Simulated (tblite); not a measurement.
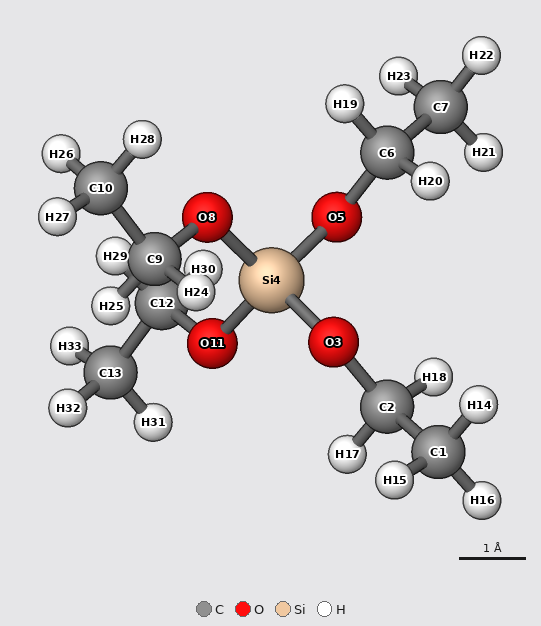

*The starting structure (ball-and-stick view, seen at a tilt; atoms are numbered from 1 in the order of the input).*

Bond lengths as drawn: C–C 1.50 to 1.53 Å, C–H 1.07 to 1.13 Å, C–O 1.40 to 1.42 Å and O–Si 1.65 to 1.69 Å.

## C8H20O4Si: geometry relaxation (part 1 of 4)

C8H20O4Si (tetraethyl orthosilicate), computed with GFN2-xTB geometry optimisation, gas phase (tblite 0.8.0).

## What the program printed
```
step      E/eV     max force
  0   -1237.92253    1.981
  1   -1238.15209    0.938
  2   -1238.21879    0.495
  3   -1238.24526    0.385
  4   -1238.26054    0.238
  5   -1238.26734    0.201
  6   -1238.27690    0.202
  7   -1238.28468    0.186
  8   -1238.29216    0.155
  9   -1238.29929    0.159
 10   -1238.30659    0.162
 11   -1238.31251    0.139
 12   -1238.31643    0.098
 13   -1238.31911    0.101
 14   -1238.32167    0.137
 15   -1238.32424    0.134
 16   -1238.32686    0.113
 17   -1238.33004    0.115
 18   -1238.33413    0.137
 19   -1238.33855    0.139
 20   -1238.34203    0.088
 21   -1238.34412    0.076
 22   -1238.34560    0.065
 23   -1238.34698    0.070
 24   -1238.34787    0.046
 25   -1238.34823    0.026
 26   -1238.34838    0.025
 27   -1238.34854    0.022
 28   -1238.34873    0.028
 29   -1238.34891    0.028
 30   -1238.34903    0.018
 31   -1238.34910    0.017
 32   -1238.34915    0.014
 33   -1238.34920    0.014
 34   -1238.34925    0.014
 35   -1238.34930    0.014
 36   -1238.34938    0.019
 37   -1238.34948    0.026
 38   -1238.34961    0.026
 39   -1238.34974    0.022
 40   -1238.34985    0.019
 41   -1238.34991    0.019
 42   -1238.34998    0.020
 43   -1238.35006    0.019
 44   -1238.35013    0.016
 45   -1238.35018    0.011
 46   -1238.35021    0.009
```

## Trajectory as extended XYZ (Å, eV, eV/Å), 25 of the 47 frames kept, from step=0 to step=46
```
33
Properties=species:S:1:pos:R:3:forces:R:3 step=0 energy=-1237.92253
C    -1.7977   -2.9131   -1.9759   -1.2610   0.3910  -0.5800
C    -0.7919   -2.3028   -1.0530    0.4550  -0.7080   0.8180
O    -0.9556   -0.9105   -0.9930    0.5500   0.6750   0.2910
Si   -0.0024    0.0146   -0.0206    0.1170  -0.4920   1.0080
O    -0.3320   -0.3843    1.5930   -0.0280   0.8650  -1.7820
C    -1.6185   -0.0448    2.0955    0.7800   0.3850   1.0310
C    -1.6753   -0.5271    3.5290    0.2410   0.1960   1.2940
O    -0.2789    1.6231   -0.2496   -0.0260  -1.1510  -0.4880
C    -0.1904    2.1074   -1.5839   -0.9280   0.7090  -0.0530
C    -0.4688    3.6071   -1.5383    0.0810   0.4550  -0.3280
O     1.5855   -0.3347   -0.3378   -0.7740   0.3600   0.8410
C     2.5797    0.2337    0.5082    0.3570   0.0370   0.0560
C     3.9379   -0.1676   -0.0092    0.6720  -0.3730  -1.1490
H    -2.8199   -2.6732   -1.6380    0.3450  -0.0940   0.0110
H    -1.7167   -2.4675   -2.9749    0.1520  -0.3190   0.1690
H    -1.7118   -3.9915   -2.0103    0.1790  -0.0400  -0.1160
H     0.2242   -2.5487   -1.3958   -0.0860   0.1310   0.1000
H    -0.9170   -2.7570   -0.0344    0.1520   0.4170  -0.4980
H    -1.7579    1.0497    2.0967    0.0580  -0.2800  -0.2840
H    -2.3947   -0.5215    1.5318   -0.4150  -0.2070  -0.5590
H    -1.5298   -1.6037    3.5904    0.0060   0.0160  -0.1140
H    -2.6477   -0.2896    3.9868    0.3320  -0.0260  -0.2220
H    -0.8739   -0.0578    4.1641   -0.7270  -0.3300  -0.7410
H    -0.9621    1.6218   -2.2315    0.6050   0.1080   0.4590
H     0.8020    1.9435   -1.9945    0.1250  -0.2570  -0.0350
H     0.2505    4.1081   -0.8914    0.0790  -0.0930  -0.0810
H    -0.3990    4.0495   -2.5487   -0.0590  -0.2750   0.4890
H    -1.4519    3.8200   -1.1215   -0.0120  -0.1730  -0.1350
H     2.5190    1.3366    0.4988   -0.2490  -0.3010   0.0620
H     2.4848   -0.1240    1.5484   -0.3120   0.1230  -0.3460
H     4.0563   -1.2589   -0.0448   -0.1580   0.2950   0.1620
H     4.0724    0.1806   -1.0558   -0.1310  -0.1010   0.6010
H     4.7478    0.2465    0.5839   -0.1160   0.0570   0.1180
33
Properties=species:S:1:pos:R:3:forces:R:3 step=2 energy=-1238.21879
C    -1.8218   -2.9067   -1.9852    0.0590   0.0270   0.0660
C    -0.7870   -2.3157   -1.0407   -0.0820   0.1350  -0.2120
O    -0.9363   -0.8992   -0.9844    0.3190  -0.2290   0.0000
Si   -0.0002    0.0035    0.0024   -0.0010   0.0480  -0.2350
O    -0.3367   -0.3569    1.5497   -0.2590   0.3570   0.2180
C    -1.6031   -0.0418    2.1187   -0.0810  -0.0780  -0.0090
C    -1.6687   -0.5268    3.5580   -0.0520  -0.1880  -0.1610
O    -0.2822    1.5900   -0.2672   -0.2140  -0.2580  -0.3460
C    -0.2068    2.1255   -1.5842    0.1290   0.0500   0.0650
C    -0.4692    3.6198   -1.5412   -0.0220   0.0510   0.1730
O     1.5668   -0.3243   -0.3084    0.0450   0.0040   0.4930
C     2.5924    0.2324    0.5054    0.1390  -0.0460  -0.0530
C     3.9541   -0.1754   -0.0322    0.0140  -0.0240   0.0640
H    -2.8174   -2.6739   -1.6353   -0.2140   0.0500   0.1100
H    -1.7117   -2.4756   -2.9741    0.0750  -0.0970  -0.0920
H    -1.7074   -3.9890   -2.0150    0.0320   0.0990  -0.1190
H     0.2232   -2.5454   -1.3929   -0.0110   0.0060   0.0400
H    -0.9127   -2.7462   -0.0436    0.0410   0.0960   0.0920
H    -1.7556    1.0434    2.0880    0.0470  -0.0880  -0.0980
H    -2.3986   -0.5223    1.5218    0.2200   0.1420   0.1060
H    -1.5296   -1.6026    3.5878    0.0280  -0.0830   0.0300
H    -2.6401   -0.2892    3.9818    0.0040   0.0480   0.0060
H    -0.8904   -0.0644    4.1474    0.1220   0.1120   0.1000
H    -0.9464    1.6240   -2.2192    0.1030   0.0060   0.0660
H     0.7991    1.9365   -1.9934   -0.2110  -0.0510   0.0640
H     0.2539    4.1055   -0.8940    0.1170   0.0270  -0.0020
H    -0.4005    4.0430   -2.5382   -0.0170  -0.0090  -0.0230
H    -1.4523    3.8152   -1.1264   -0.1170  -0.0140  -0.0560
H     2.5112    1.3278    0.5008   -0.0960  -0.1050   0.0250
H     2.4754   -0.1205    1.5382   -0.0820   0.0450  -0.1370
H     4.0521   -1.2542   -0.0405   -0.0230  -0.1240   0.0370
H     4.0698    0.1799   -1.0458    0.0390   0.0890  -0.2130
H     4.7431    0.2473    0.5858   -0.0520   0.0050   0.0020
33
Properties=species:S:1:pos:R:3:forces:R:3 step=4 energy=-1238.26054
C    -1.8262   -2.9033   -1.9847   -0.0120   0.0380   0.0080
C    -0.7886   -2.3143   -1.0457    0.0440  -0.0530  -0.0030
O    -0.9171   -0.9068   -0.9847    0.0720  -0.0480  -0.1760
Si    0.0001    0.0020   -0.0006   -0.0060  -0.0120   0.0060
O    -0.3472   -0.3328    1.5490    0.1060   0.1300   0.1590
C    -1.6046   -0.0432    2.1237   -0.0920   0.0890  -0.0330
C    -1.6681   -0.5335    3.5587    0.0190   0.0030  -0.0540
O    -0.2950    1.5717   -0.2870   -0.2220   0.0620  -0.0020
C    -0.2061    2.1316   -1.5822   -0.0200  -0.0540  -0.0540
C    -0.4701    3.6249   -1.5344    0.0070  -0.0260   0.0390
O     1.5650   -0.3243   -0.2792    0.0650  -0.2220   0.0540
C     2.6014    0.2308    0.5041   -0.0120   0.0300   0.0950
C     3.9585   -0.1784   -0.0365   -0.0350   0.0000  -0.0180
H    -2.8261   -2.6719   -1.6298   -0.0360   0.0170   0.0080
H    -1.7071   -2.4825   -2.9784   -0.0020  -0.0400  -0.0350
H    -1.7049   -3.9835   -2.0221   -0.0060   0.0470  -0.0560
H     0.2226   -2.5452   -1.3907    0.0150  -0.0840  -0.0230
H    -0.9096   -2.7383   -0.0423    0.0130   0.0530   0.0240
H    -1.7536    1.0384    2.0819   -0.0700   0.0610   0.0290
H    -2.3902   -0.5164    1.5239   -0.0080  -0.0100   0.0000
H    -1.5279   -1.6079    3.5888    0.0260  -0.0940   0.0370
H    -2.6382   -0.2870    3.9810    0.0020  -0.0040   0.0190
H    -0.8895   -0.0615    4.1475    0.0480   0.0150   0.0470
H    -0.9381    1.6252   -2.2143   -0.0460   0.0320  -0.1250
H     0.7898    1.9325   -1.9906    0.0390   0.0000  -0.0130
H     0.2607    4.1070   -0.8942    0.0520   0.0630   0.0340
H    -0.4018    4.0408   -2.5361   -0.0110   0.0040   0.0210
H    -1.4585    3.8137   -1.1300   -0.0690   0.0250   0.0050
H     2.5051    1.3214    0.5024    0.0030   0.0430   0.0010
H     2.4701   -0.1177    1.5305    0.0670  -0.0020   0.1010
H     4.0501   -1.2593   -0.0378    0.0090  -0.0540  -0.0090
H     4.0713    0.1835   -1.0529    0.0480  -0.0030  -0.0730
H     4.7399    0.2478    0.5865    0.0130  -0.0060  -0.0140
33
Properties=species:S:1:pos:R:3:forces:R:3 step=6 energy=-1238.27690
C    -1.8295   -2.8995   -1.9842   -0.0310  -0.0110  -0.0410
C    -0.7864   -2.3176   -1.0484    0.0510  -0.0530   0.0280
O    -0.9021   -0.9123   -0.9966    0.0480   0.1110  -0.0720
Si    0.0000    0.0004   -0.0009    0.0120  -0.0170   0.0830
O    -0.3447   -0.3116    1.5580    0.1040   0.0640  -0.0540
C    -1.6099   -0.0380    2.1246    0.0880   0.0540   0.0410
C    -1.6663   -0.5366    3.5570    0.0230   0.0290   0.0960
O    -0.3165    1.5657   -0.2961   -0.0910  -0.0290   0.0710
C    -0.2079    2.1313   -1.5851   -0.0930  -0.0080  -0.0370
C    -0.4703    3.6262   -1.5286   -0.0030   0.0060  -0.0320
O     1.5674   -0.3395   -0.2611   -0.0580  -0.1090  -0.0120
C     2.6048    0.2314    0.5095   -0.0420  -0.0370   0.0290
C     3.9588   -0.1799   -0.0401    0.0100  -0.0040  -0.0280
H    -2.8321   -2.6696   -1.6270    0.0740   0.0090  -0.0440
H    -1.7053   -2.4882   -2.9827   -0.0400   0.0220   0.0220
H    -1.7044   -3.9778   -2.0293   -0.0390  -0.0200  -0.0080
H     0.2238   -2.5518   -1.3915    0.0310  -0.1410  -0.0430
H    -0.9072   -2.7309   -0.0400   -0.0010   0.0180  -0.0050
H    -1.7585    1.0414    2.0813   -0.1340   0.1170   0.0720
H    -2.3873   -0.5147    1.5241   -0.0730  -0.0560  -0.0660
H    -1.5254   -1.6155    3.5916    0.0090   0.0760  -0.0030
H    -2.6366   -0.2867    3.9819    0.0440  -0.0460   0.0130
H    -0.8866   -0.0599    4.1498   -0.0470  -0.0680  -0.0510
H    -0.9376    1.6284   -2.2217   -0.0580   0.0540  -0.1740
H     0.7884    1.9305   -1.9900    0.0630   0.0050   0.0080
H     0.2667    4.1116   -0.8923   -0.0660  -0.0060  -0.0050
H    -0.4032    4.0400   -2.5330   -0.0040   0.0100   0.0570
H    -1.4652    3.8146   -1.1314    0.0640   0.0110   0.0160
H     2.5022    1.3214    0.5032    0.0090   0.0280  -0.0110
H     2.4730   -0.1163    1.5348    0.1290   0.0160   0.1540
H     4.0497   -1.2644   -0.0373   -0.0020   0.0720  -0.0310
H     4.0751    0.1844   -1.0602    0.0030  -0.0660   0.0780
H     4.7392    0.2474    0.5853    0.0180  -0.0280  -0.0500
33
Properties=species:S:1:pos:R:3:forces:R:3 step=8 energy=-1238.29216
C    -1.8326   -2.8967   -1.9855    0.0440  -0.0440  -0.0250
C    -0.7813   -2.3225   -1.0512    0.0200   0.0400  -0.0260
O    -0.8828   -0.9129   -1.0139    0.0540   0.0350   0.0550
Si    0.0005   -0.0014    0.0016    0.0070   0.0140   0.0110
O    -0.3368   -0.2853    1.5673   -0.0580   0.0120  -0.1000
C    -1.6114   -0.0295    2.1267    0.0660   0.0040   0.0340
C    -1.6635   -0.5383    3.5585   -0.0070   0.0390   0.0280
O    -0.3453    1.5583   -0.3025    0.0590  -0.0770  -0.0540
C    -0.2144    2.1294   -1.5901   -0.0560   0.0090   0.0050
C    -0.4708    3.6269   -1.5241   -0.0140  -0.0150  -0.0490
O     1.5675   -0.3624   -0.2419   -0.0580   0.0910   0.0490
C     2.6054    0.2291    0.5171   -0.0080  -0.0670  -0.0120
C     3.9583   -0.1812   -0.0435   -0.0050   0.0040   0.0420
H    -2.8342   -2.6663   -1.6268    0.0840   0.0160  -0.0460
H    -1.7063   -2.4921   -2.9860   -0.0470   0.0830   0.0290
H    -1.7069   -3.9735   -2.0374   -0.0600  -0.0800   0.0290
H     0.2268   -2.5691   -1.3952   -0.0050  -0.1350  -0.0220
H    -0.9049   -2.7221   -0.0374   -0.0080   0.0020  -0.0440
H    -1.7729    1.0515    2.0861   -0.1180   0.0010   0.0860
H    -2.3867   -0.5155    1.5216    0.0620   0.0150   0.0020
H    -1.5219   -1.6185    3.5945    0.0060   0.1290  -0.0420
H    -2.6326   -0.2894    3.9844    0.0120  -0.0470   0.0350
H    -0.8849   -0.0619    4.1504   -0.0130  -0.0500  -0.0300
H    -0.9411    1.6357   -2.2417    0.0040   0.0800  -0.1060
H     0.7894    1.9289   -1.9878   -0.0610   0.0060   0.0770
H     0.2683    4.1159   -0.8904   -0.1110  -0.0670  -0.0110
H    -0.4048    4.0406   -2.5271    0.0080   0.0400   0.0010
H    -1.4680    3.8166   -1.1315    0.0990   0.0030   0.0390
H     2.4998    1.3221    0.5032   -0.0150  -0.0960  -0.0200
H     2.4855   -0.1132    1.5492    0.1370   0.0580   0.0450
H     4.0492   -1.2657   -0.0392   -0.0080   0.0710  -0.0330
H     4.0794    0.1811   -1.0640   -0.0490  -0.0560   0.0910
H     4.7401    0.2450    0.5806    0.0350  -0.0220  -0.0400
33
Properties=species:S:1:pos:R:3:forces:R:3 step=10 energy=-1238.30659
C    -1.8317   -2.8971   -1.9883    0.0710  -0.0240   0.0040
C    -0.7745   -2.3248   -1.0559   -0.0010   0.0090  -0.0610
O    -0.8614   -0.9125   -1.0275    0.0210  -0.1250   0.0550
Si    0.0012   -0.0018    0.0042   -0.0160   0.0280  -0.0720
O    -0.3334   -0.2603    1.5710   -0.1460  -0.0160   0.0090
C    -1.6101   -0.0202    2.1302   -0.0830   0.0020  -0.0020
C    -1.6615   -0.5364    3.5604   -0.0210   0.0310  -0.0660
O    -0.3687    1.5480   -0.3125    0.0800   0.0070  -0.1340
C    -0.2243    2.1275   -1.5954    0.0230   0.0140  -0.0250
C    -0.4722    3.6258   -1.5235   -0.0230  -0.0150  -0.0230
O     1.5649   -0.3782   -0.2211    0.0420   0.1370   0.0760
C     2.6054    0.2229    0.5248    0.0640   0.0010   0.0280
C     3.9569   -0.1820   -0.0432   -0.0030  -0.0080   0.0630
H    -2.8301   -2.6619   -1.6300    0.0190   0.0240   0.0000
H    -1.7108   -2.4893   -2.9873   -0.0090   0.0770  -0.0020
H    -1.7139   -3.9754   -2.0427   -0.0400  -0.0460   0.0350
H     0.2290   -2.5956   -1.4004   -0.0320  -0.0530   0.0100
H    -0.9034   -2.7138   -0.0386   -0.0090  -0.0120  -0.0590
H    -1.7955    1.0606    2.0977   -0.0400  -0.0920   0.0600
H    -2.3811   -0.5148    1.5200    0.1270   0.0630   0.0610
H    -1.5180   -1.6132    3.5939    0.0190   0.0120  -0.0660
H    -2.6286   -0.2952    3.9897   -0.0440  -0.0040   0.0500
H    -0.8830   -0.0667    4.1500    0.0730   0.0400   0.0520
H    -0.9444    1.6489   -2.2689    0.0430   0.0570  -0.0040
H     0.7860    1.9281   -1.9802   -0.1010  -0.0040   0.0640
H     0.2623    4.1151   -0.8886   -0.0220  -0.0700   0.0310
H    -0.4056    4.0445   -2.5221    0.0100   0.0510  -0.0680
H    -1.4644    3.8191   -1.1280   -0.0140   0.0060   0.0530
H     2.4965    1.3159    0.5016   -0.0270  -0.1020  -0.0100
H     2.5082   -0.1062    1.5664    0.0740   0.0470  -0.0510
H     4.0485   -1.2630   -0.0434    0.0000  -0.0600  -0.0030
H     4.0796    0.1743   -1.0618   -0.0800   0.0200  -0.0210
H     4.7440    0.2413    0.5734    0.0460   0.0060   0.0140
33
Properties=species:S:1:pos:R:3:forces:R:3 step=12 energy=-1238.31643
C    -1.8286   -2.8986   -1.9912   -0.0120   0.0060  -0.0140
C    -0.7692   -2.3279   -1.0617    0.0000  -0.0840  -0.0150
O    -0.8449   -0.9181   -1.0338   -0.0120  -0.0950  -0.0090
Si    0.0009   -0.0011    0.0036   -0.0160   0.0030  -0.0310
O    -0.3389   -0.2431    1.5713   -0.0570  -0.0130   0.0210
C    -1.6127   -0.0131    2.1342   -0.0840   0.0100   0.0140
C    -1.6608   -0.5329    3.5609    0.0030  -0.0020   0.0160
O    -0.3805    1.5404   -0.3267    0.0090   0.0590  -0.0390
C    -0.2314    2.1281   -1.6013    0.0270   0.0330  -0.0590
C    -0.4747    3.6252   -1.5252   -0.0240   0.0400   0.0000
O     1.5644   -0.3812   -0.2020    0.0520   0.0340   0.0170
C     2.6097    0.2186    0.5320    0.0660   0.0480   0.0390
C     3.9572   -0.1838   -0.0409    0.0430  -0.0330  -0.0100
H    -2.8250   -2.6573   -1.6324   -0.0080   0.0200   0.0300
H    -1.7145   -2.4827   -2.9879    0.0260   0.0210  -0.0120
H    -1.7213   -3.9793   -2.0443   -0.0120   0.0180   0.0110
H     0.2292   -2.6179   -1.4037    0.0110  -0.0020   0.0050
H    -0.9029   -2.7089   -0.0434   -0.0120  -0.0620  -0.0180
H    -1.8145    1.0627    2.1097   -0.0070  -0.0060   0.0260
H    -2.3716   -0.5117    1.5212   -0.0240   0.0000   0.0100
H    -1.5140   -1.6081    3.5889    0.0220  -0.0470  -0.0620
H    -2.6277   -0.2998    3.9964   -0.0190   0.0150   0.0340
H    -0.8787   -0.0684    4.1516    0.0380   0.0550   0.0360
H    -0.9443    1.6617   -2.2889    0.0030  -0.0010   0.0030
H     0.7790    1.9270   -1.9717    0.0240  -0.0040  -0.0420
H     0.2566    4.1099   -0.8855    0.0470  -0.0470   0.0430
H    -0.4057    4.0502   -2.5219   -0.0050   0.0340  -0.0340
H    -1.4625    3.8210   -1.1224   -0.0730   0.0020   0.0210
H     2.4928    1.3064    0.5000    0.0110   0.0460   0.0130
H     2.5290   -0.0984    1.5765    0.0150  -0.0050   0.0060
H     4.0479   -1.2642   -0.0464    0.0100  -0.0890   0.0230
H     4.0743    0.1704   -1.0603   -0.0740   0.0450  -0.0460
H     4.7497    0.2388    0.5691    0.0340   0.0020   0.0230
33
Properties=species:S:1:pos:R:3:forces:R:3 step=13 energy=-1238.31911
C    -1.8281   -2.8989   -1.9924   -0.0400   0.0100  -0.0210
C    -0.7678   -2.3308   -1.0638    0.0050  -0.0860   0.0110
O    -0.8403   -0.9221   -1.0354   -0.0090  -0.0370  -0.0140
Si    0.0005   -0.0009    0.0026   -0.0080  -0.0050  -0.0010
O    -0.3424   -0.2384    1.5714   -0.0140  -0.0060  -0.0110
C    -1.6154   -0.0111    2.1359   -0.0380   0.0060   0.0230
C    -1.6605   -0.5320    3.5616    0.0110  -0.0130   0.0540
O    -0.3833    1.5392   -0.3322   -0.0080   0.0390   0.0050
C    -0.2327    2.1293   -1.6044    0.0120   0.0330  -0.0500
C    -0.4761    3.6263   -1.5257   -0.0170   0.0480   0.0030
O     1.5654   -0.3806   -0.1958    0.0210   0.0030  -0.0050
C     2.6128    0.2186    0.5349    0.0400   0.0420   0.0240
C     3.9585   -0.1852   -0.0406    0.0440  -0.0300  -0.0320
H    -2.8238   -2.6555   -1.6322   -0.0050   0.0180   0.0280
H    -1.7148   -2.4803   -2.9884    0.0280   0.0010  -0.0080
H    -1.7237   -3.9800   -2.0444   -0.0110   0.0240  -0.0040
H     0.2294   -2.6241   -1.4044    0.0310  -0.0050  -0.0040
H    -0.9030   -2.7091   -0.0453   -0.0130  -0.0860   0.0010
H    -1.8198    1.0628    2.1136   -0.0120   0.0410   0.0180
H    -2.3694   -0.5107    1.5218   -0.0930  -0.0280  -0.0110
H    -1.5124   -1.6078    3.5858    0.0190  -0.0270  -0.0490
H    -2.6280   -0.3007    3.9991    0.0090   0.0070   0.0260
H    -0.8766   -0.0675    4.1528   -0.0030   0.0320   0.0070
H    -0.9438    1.6652   -2.2940   -0.0150  -0.0160  -0.0130
H     0.7773    1.9265   -1.9702    0.0650   0.0060  -0.0770
H     0.2562    4.1071   -0.8836    0.0390  -0.0380   0.0280
H    -0.4059    4.0526   -2.5227   -0.0120   0.0300   0.0030
H    -1.4638    3.8215   -1.1203   -0.0510  -0.0010  -0.0020
H     2.4918    1.3046    0.4999    0.0370   0.0880   0.0230
H     2.5350   -0.0963    1.5791    0.0080  -0.0160   0.0380
H     4.0479   -1.2668   -0.0466    0.0120  -0.0490   0.0230
H     4.0708    0.1705   -1.0609   -0.0600   0.0270  -0.0180
H     4.7521    0.2382    0.5686    0.0250  -0.0130   0.0040
```

The GFN2-xTB geometry optimisation behind this (33 atoms in its input) took 0.77 s (wall time) on one thread of Arm Neoverse V1. The host was shared, so the time is rough.
